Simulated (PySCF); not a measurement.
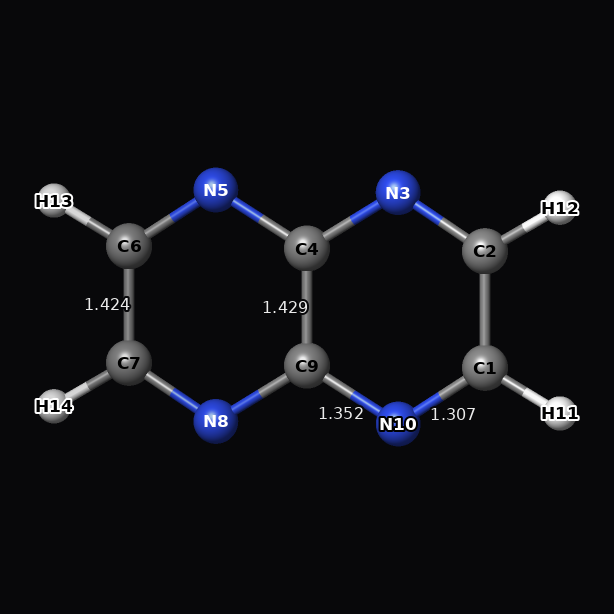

Bond lengths are marked in Å; every bond is drawn as one stick. Computed geometry: PBE0-D3(BJ)/def2-SVP optimisation. No frequency run is at hand to confirm it as a minimum.

Which of the marked bonds are single, double, triple or aromatic?

Answer. C1–N10 aromatic; C4–C9 aromatic; C6–C7 aromatic; C9–N10 aromatic.

Give the structure as SMILES.

Answer. c1cnc2nccnc2n1

Timing: the PBE0-D3(BJ)/def2-SVP geometry optimisation behind this (14 atoms in its input) needed 83 s of wall time on one thread of Arm Neoverse V2, with a peak memory of 0.7 GiB. The host was shared, so the time is rough.
